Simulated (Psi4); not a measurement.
**Single-point calculation of AlH$_{3}$Cl (charge −1)**

The run: single-point calculation of AlH$_{3}$Cl, charge −1, multiplicity 3, SMILES [AlH3-][Cl]. Method and program: wB97M-V/def2-TZVPPD, UKS (Psi4 1.11).

The geometry is that of the parent species in another charge or spin state. The geometry comes from this level: GFN2-xTB.

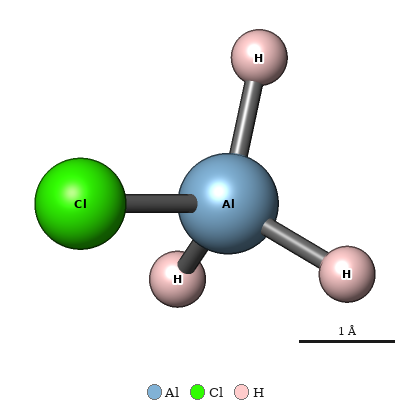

**Figure 1.** The structure (ball-and-stick view, seen at a tilt). Sticks mark near contacts. Bond lengths as drawn: Al–Cl 2.10 Å and Al–H 1.61 Å.

## Key numbers

| quantity | value |
| --- | --- |
| outcome | converged |
| total energy | −704.289690 hartree |
| basis functions | 150 |
| ⟨S²⟩ | 2.009 |
| hardware | 1 thread of Intel Xeon (Granite Rapids), 12 GiB of memory available, shared host |
| wall time | 4.7 min |
| peak memory | 1.2 GiB |

## Remarks

Also noted for this run: unbound anion.

## Input (alclh3.py)
```python
import psi4

psi4.set_memory(1600000000)
psi4.set_num_threads(1)
psi4.core.set_output_file('run.log', False)

mol = psi4.geometry("""
-1 3
Al     0.109160    -0.000440    -0.082500
Cl    -1.562720    -0.002110     1.184250
H      0.226090     1.478490    -0.704190
H     -0.160190    -1.106410    -1.218300
H      1.387660    -0.369540     0.820730
symmetry c1
""")

psi4.set_options({
    'basis': 'def2-TZVPPD',
    'reference': 'uks',
    'puream': True,
    'scf_type': 'pk',
    'dft_radial_points': 99,
    'dft_spherical_points': 590,
    'maxiter': 150,
})

energy_value, wavefunction = psi4.energy('wb97m-v', molecule=mol, return_wfn=True)
print(f'wb97m-v energy: {energy_value:.10f} Eh')
for k, v in sorted(psi4.core.scalar_variables().items()):
    print(f'{k:45s} {v:18.10f}')
```

Run as:
```bash
python alclh3.py
```

## Output
```
=> Loading Basis Set <=

    Name: DEF2-TZVPPD
    Role: ORBITAL
    Keyword: BASIS

         ---------------------------------------------------------
                                   SCF
                              UKS Reference
                        1 Threads,   1525 MiB Core
         ---------------------------------------------------------

  ==> Geometry <==

    Molecular point group: c1
    Full point group: C1

    Geometry (in Angstrom), charge = -1, multiplicity = 3:

       Center              X                  Y                   Z               Mass
    ------------   -----------------  -----------------  -----------------  -----------------
         AL           0.882336808115     0.000838918514    -0.668512618851    26.981538530000
         CL          -0.789543191885    -0.000831081486     0.598237381149    34.968852682000
         H            0.999266808115     1.479768918514    -1.290202618851     1.007825032230
         H            0.612986808115    -1.105131081486    -1.804312618851     1.007825032230
         H            2.160836808115    -0.368261081486     0.234717381149     1.007825032230

  Running in c1 symmetry.

  Rotational constants: A =      2.35793  B =      0.21480  C =      0.21479 [cm^-1]
  Rotational constants: A =  70688.82004  B =   6439.55870  C =   6439.22236 [MHz]
  Nuclear repulsion =   78.196689782907086

  Charge       = -1
  Multiplicity = 3
  Electrons    = 34
  Nalpha       = 18
  Nbeta        = 16

  ==> Algorithm <==

  SCF Algorithm Type is PK.
  DIIS enabled.
  MOM disabled.
  Fractional occupation disabled.
  Guess Type is SAD.
  Energy threshold   = 1.00e-06
  Density threshold  = 1.00e-06
  Integral threshold = 1.00e-12

  ==> Primary Basis <==

  Basis Set: DEF2-TZVPPD
    Blend: DEF2-TZVPPD
    Number of shells: 54
    Number of basis functions: 150
    Number of Cartesian functions: 167
    Spherical Harmonics?: true
    Max angular momentum: 3

  ==> DFT Potential <==

   => LibXC <=

    Version 7.1.2

   => Composite Functional: WB97M-V <=

    wB97M-V Hyb-GGA Exchange-Correlation Functional

    Deriv               =              1
    GGA                 =           TRUE
    Meta                =           TRUE

    Exchange Hybrid     =           TRUE
    MP2 Hybrid          =          FALSE

   => Exchange-Correlation Functionals <=

    1.0000   wB97M-V exchange-correlation functional

   => Exact (HF) Exchange <=

    0.8500            HF,LR [omega = 0.3000]
    0.1500               HF

   => LibXC Density Thresholds  <==

    XC_HYB_MGGA_XC_WB97M_V:  1.00E-13

   => VV10 Non-Local Parameters <=

    VV10 B              =     6.0000E+00
    VV10 C              =     1.0000E-02

   => Molecular Quadrature <=

    Radial Scheme          =       TREUTLER
    Pruning Scheme         =           NONE
    Nuclear Scheme         =       TREUTLER

    Blocking Scheme        =         OCTREE
    BS radius alpha        =              1
    Pruning alpha          =              1
    Radial Points          =             99
    Spherical Points       =            590
    Total Points           =         281895
    Total Blocks           =           2101
    Max Points             =            256
    Max Functions          =            149
    Weights Tolerance      =       1.00E-15

  ==> Integral Setup <==

  Using integral reordering PK algorithm.
  Sizing the integral batches needed.
  Building batch lookup table.
   Calculation information:
      Number of atoms:                   5
      Number of AO shells:              54
      Number of primitives:             86
      Number of atomic orbitals:       167
      Number of basis functions:       150

      Integral cutoff                 1.00e-12
      Number of threads:                 1

	Batch   1 pq = [       0,   11325] index = [             0,64133475] size =     64133475
  Task number: 3
  Buffer size: 30375000
  Buffer per thread: 2
  We computed 1127466 shell quartets total.
  Whereas there are 1103355 unique shell quartets.
     2.19 percent of shell quartets recomputed by reordering.

  Computing range-separated integrals for PK
  wK Task number: 2
  wK Buffer size: 60750000
  wK Buffer per thread: 2
  We computed 1085657 wK shell quartets total.
  Whereas there are 1103355 wK unique shell quartets.

  ==> DiskJK: Disk-Based J/K Matrices <==

    J tasked:                  Yes
    K tasked:                  Yes
    wK tasked:                 Yes
    Omega:               3.000E-01
    Memory [MiB]:             1029
    Schwarz Cutoff:          1E-12

  Cached 4.6% of DFT collocation blocks in 0.110 [GiB].

  Minimum eigenvalue in the overlap matrix is 6.4845334950E-04.
  Reciprocal condition number of the overlap matrix is 9.1750708701E-05.
    Using symmetric orthogonalization.

  ==> Pre-Iterations <==

  SCF Guess: Superposition of Atomic Densities via on-the-fly atomic UHF (no occupation information).

   -------------------------
    Irrep   Nso     Nmo
   -------------------------
     A        150     150
   -------------------------
    Total     150     150
   -------------------------

  ==> Iterations <==

                        Total Energy        Delta E     RMS |[F,P]|

   @UKS iter SAD:  -703.90017573706655   -7.03900e+02   0.00000e+00
   @UKS iter   1:  -704.20276918657862   -3.02593e-01   2.44318e-03 ADIIS/DIIS
   @UKS iter   2:  -704.26059042475083   -5.78212e-02   1.53745e-03 ADIIS/DIIS
   @UKS iter   3:  -704.27926166116458   -1.86712e-02   1.95774e-04 ADIIS/DIIS
   @UKS iter   4:  -704.28109043662232   -1.82878e-03   9.78482e-05 DIIS
   @UKS iter   5:  -704.28244340697279   -1.35297e-03   7.26540e-05 DIIS
   @UKS iter   6:  -704.28317995796795   -7.36551e-04   4.95103e-05 DIIS
   @UKS iter   7:  -704.28426559678496   -1.08564e-03   4.65367e-05 DIIS
   @UKS iter   8:  -704.28501043653398   -7.44840e-04   4.31587e-05 DIIS
   @UKS iter   9:  -704.28638382129225   -1.37338e-03   3.81193e-05 DIIS
   @UKS iter  10:  -704.28715097670249   -7.67155e-04   3.61909e-05 DIIS
   @UKS iter  11:  -704.28827735226787   -1.12638e-03   3.63338e-05 DIIS
   @UKS iter  12:  -704.28845546806042   -1.78116e-04   2.97255e-05 DIIS
   @UKS iter  13:  -704.28934649862674   -8.91031e-04   4.04499e-05 DIIS
   @UKS iter  14:  -704.28935018511231   -3.68649e-06   3.68813e-05 DIIS
   @UKS iter  15:  -704.28926206475353    8.81204e-05   2.41912e-05 DIIS
   @UKS iter  16:  -704.28957752218309   -3.15457e-04   2.56415e-05 DIIS
   @UKS iter  17:  -704.28961357477374   -3.60526e-05   1.93409e-05 DIIS
   @UKS iter  18:  -704.28963771350561   -2.41387e-05   6.97646e-06 DIIS
   @UKS iter  19:  -704.28964169757080   -3.98407e-06   5.33171e-06 DIIS
   @UKS iter  20:  -704.28964652749301   -4.82992e-06   4.22463e-06 DIIS
   @UKS iter  21:  -704.28965023513126   -3.70764e-06   3.26070e-06 DIIS
   @UKS iter  22:  -704.28965486786205   -4.63273e-06   3.12051e-06 DIIS
   @UKS iter  23:  -704.28966012555247   -5.25769e-06   2.73839e-06 DIIS
   @UKS iter  24:  -704.28966442981698   -4.30426e-06   2.51524e-06 DIIS
   @UKS iter  25:  -704.28967302793569   -8.59812e-06   2.18191e-06 DIIS
   @UKS iter  26:  -704.28968238554683   -9.35761e-06   1.68085e-06 DIIS
   @UKS iter  27:  -704.28968660802195   -4.22248e-06   1.20136e-06 DIIS
   @UKS iter  28:  -704.28968950537626   -2.89735e-06   7.90155e-07 DIIS
   @UKS iter  29:  -704.28969020179295   -6.96417e-07   3.88871e-07 DIIS
  Energy and wave function converged.

  ==> Post-Iterations <==

   Electrons on quadrature grid:
      Nalpha   =   18.0000172231 ; deviation = 1.722e-05
      Nbeta    =   15.9999998802 ; deviation = -1.198e-07
      Ntotal   =   34.0000171032 ; deviation = 1.710e-05

   @Spin Contamination Metric:   9.410283716E-03
   @S^2 Expected:                2.000000000E+00
   @S^2 Observed:                2.009410284E+00
   @S   Expected:                1.000000000E+00
   @S   Observed:                1.000000000E+00

    Orbital Energies [Eh]
    ---------------------

    Alpha Occupied:

       1A   -101.732827     2A    -56.173928     3A     -9.506538
       4A     -7.208993     5A     -7.205912     6A     -7.203435
       7A     -4.160547     8A     -2.676266     9A     -2.673907
      10A     -2.671450    11A     -0.804662    12A     -0.451904
      13A     -0.352678    14A     -0.322125    15A     -0.315902
      16A     -0.288817    17A     -0.258750    18A      0.046404

    Alpha Virtual:

      19A      0.133104    20A      0.160273    21A      0.162231
      22A      0.167073    23A      0.186896    24A      0.188005
      25A      0.198702    26A      0.205925    27A      0.241702
      28A      0.250638    29A      0.251973    30A      0.265207
      31A      0.294142    32A      0.308350    33A      0.309847
      34A      0.329858    35A      0.335829    36A      0.345524
      37A      0.348847    38A      0.375841    39A      0.381940
      40A      0.387787    41A      0.432298    42A      0.441709
      43A      0.443787    44A      0.457346    45A      0.459232
      46A      0.481656    47A      0.498791    48A      0.504280
      49A      0.541363    50A      0.550957    51A      0.558886
      52A      0.617595    53A      0.638112    54A      0.657026
      55A      0.698451    56A      0.714252    57A      0.724470
      58A      0.752646    59A      0.774949    60A      0.780292
      61A      0.793618    62A      0.795991    63A      0.836073
      64A      0.851782    65A      0.926215    66A      0.928591
      67A      0.980839    68A      0.995479    69A      1.023653
      70A      1.028671    71A      1.034408    72A      1.042057
      73A      1.045139    74A      1.118191    75A      1.225076
      76A      1.254689    77A      1.259585    78A      1.317256
      79A      1.320461    80A      1.329970    81A      1.364730
      82A      1.374189    83A      1.384107    84A      1.455851
      85A      1.531893    86A      1.642492    87A      1.676036
      88A      2.135357    89A      2.135985    90A      2.175828
      91A      2.185339    92A      2.198785    93A      2.312979
      94A      2.314510    95A      2.373258    96A      2.381521
      97A      2.387971    98A      2.391145    99A      2.504328
     100A      2.532480   101A      2.548584   102A      2.580788
     103A      2.594212   104A      2.642710   105A      2.805409
     106A      2.936189   107A      2.938424   108A      2.987645
     109A      3.270688   110A      3.293009   111A      3.306802
     112A      3.342775   113A      3.348636   114A      3.398580
     115A      3.457231   116A      3.481154   117A      3.509697
     118A      3.541664   119A      3.549096   120A      3.582311
     121A      3.633879   122A      3.635592   123A      3.670210
     124A      3.784201   125A      3.812554   126A      3.970572
     127A      3.995070   128A      4.064823   129A      4.078206
     130A      4.159150   131A      4.182765   132A      4.355758
     133A      4.405469   134A      4.436809   135A      4.443936
     136A      4.589472   137A      4.640078   138A      8.396122
     139A      8.396430   140A      8.432986   141A      8.457536
     142A      8.463833   143A      8.726939   144A      9.836709
     145A      9.838905   146A      9.845251   147A     11.128746
     148A     11.138424   149A     11.515801   150A     25.328995

    Beta Occupied:

       1A   -101.730892     2A    -56.173309     3A     -9.504813
       4A     -7.204750     5A     -7.202896     6A     -7.202226
       7A     -4.159769     8A     -2.673867     9A     -2.672752
      10A     -2.671288    11A     -0.795158    12A     -0.413265
      13A     -0.307658    14A     -0.307370    15A     -0.288800
      16A     -0.236299

    Beta Virtual:

      17A     -0.045226    18A      0.166686    19A      0.170807
      20A      0.197354    21A      0.201467    22A      0.206241
      23A      0.217776    24A      0.219957    25A      0.239881
      26A      0.241058    27A      0.278906    28A      0.288110
      29A      0.289780    30A      0.310038    31A      0.336300
      32A      0.339464    33A      0.350667    34A      0.358547
      35A      0.365150    36A      0.366873    37A      0.395371
      38A      0.398503    39A      0.399742    40A      0.404712
      41A      0.467798    42A      0.472973    43A      0.474014
      44A      0.483595    45A      0.487008    46A      0.521743
      47A      0.526550    48A      0.526857    49A      0.578235
      50A      0.582688    51A      0.597076    52A      0.641676
      53A      0.667065    54A      0.673805    55A      0.730451
      56A      0.733278    57A      0.746622    58A      0.791949
      59A      0.799004    60A      0.801475    61A      0.811567
      62A      0.811779    63A      0.858979    64A      0.864919
      65A      0.951447    66A      0.956028    67A      1.009641
      68A      1.010334    69A      1.039201    70A      1.044059
      71A      1.044270    72A      1.059428    73A      1.061645
      74A      1.141828    75A      1.232693    76A      1.272423
      77A      1.274548    78A      1.335870    79A      1.338627
      80A      1.344077    81A      1.381986    82A      1.385437
      83A      1.391311    84A      1.472106    85A      1.559206
      86A      1.681751    87A      1.695839    88A      2.150541
      89A      2.151103    90A      2.191252    91A      2.191541
      92A      2.208015    93A      2.325252    94A      2.327142
      95A      2.388593    96A      2.389185    97A      2.398129
      98A      2.398620    99A      2.509182   100A      2.551870
     101A      2.553639   102A      2.601639   103A      2.604472
     104A      2.654329   105A      2.982210   106A      2.987560
     107A      2.994853   108A      3.011085   109A      3.351280
     110A      3.352632   111A      3.357711   112A      3.408005
     113A      3.411143   114A      3.474362   115A      3.531926
     116A      3.532707   117A      3.592683   118A      3.593817
     119A      3.623583   120A      3.659222   121A      3.700654
     122A      3.709235   123A      3.730514   124A      3.854736
     125A      3.864331   126A      4.095455   127A      4.102959
     128A      4.147115   129A      4.149198   130A      4.238477
     131A      4.244322   132A      4.462899   133A      4.466146
     134A      4.477618   135A      4.524987   136A      4.692129
     137A      4.711285   138A      8.399826   139A      8.399922
     140A      8.435899   141A      8.461108   142A      8.464625
     143A      8.731759   144A      9.838089   145A      9.844765
     146A      9.846184   147A     11.138963   148A     11.140234
     149A     11.518500   150A     25.332501

    Final Occupation by Irrep:
              A
    DOCC [    16 ]
    SOCC [     2 ]
    NA   [    18 ]
    NB   [    16 ]

  @UKS Final Energy:  -704.28969020179295

   => Energetics <=

    Nuclear Repulsion Energy =             78.1966897829070859
    One-Electron Energy =               -1134.5919351030372582
    Two-Electron Energy =                 388.5804376550774464
    DFT Exchange-Correlation Energy =     -36.6142789549602341
    Empirical Dispersion Energy =           0.0000000000000000
    VV10 Nonlocal Energy =                  0.1393964182200206
    Total Energy =                       -704.2896902017929506

  UHF NO Occupations:
  HONO-2 :   16  A 1.9965237
  HONO-1 :   17  A 1.0000000
  HONO-0 :   18  A 1.0000000
  LUNO+0 :   19  A 0.0034763
  LUNO+1 :   20  A 0.0006110
  LUNO+2 :   21  A 0.0005713
  LUNO+3 :   22  A 0.0000309

Computation Completed

Properties will be evaluated at   0.000000,   0.000000,   0.000000 [a0]

Properties computed using the SCF density matrix

 Multipole Moments:

 ------------------------------------------------------------------------------------
     Multipole            Electronic (a.u.)      Nuclear  (a.u.)        Total (a.u.)
 ------------------------------------------------------------------------------------

 L = 1.  Multiply by 2.5417464519 to convert [e a0] to [Debye]
 Dipole X            :         -3.2284644            3.4416347            0.2131703
 Dipole Y            :         -0.2052044            0.0059608           -0.1992436
 Dipole Z            :          2.5171996           -2.6086279           -0.0914282
 Magnitude           :                                                    0.3057756

 ------------------------------------------------------------------------------------

	total time  =        284 seconds =       4.73 minutes
```
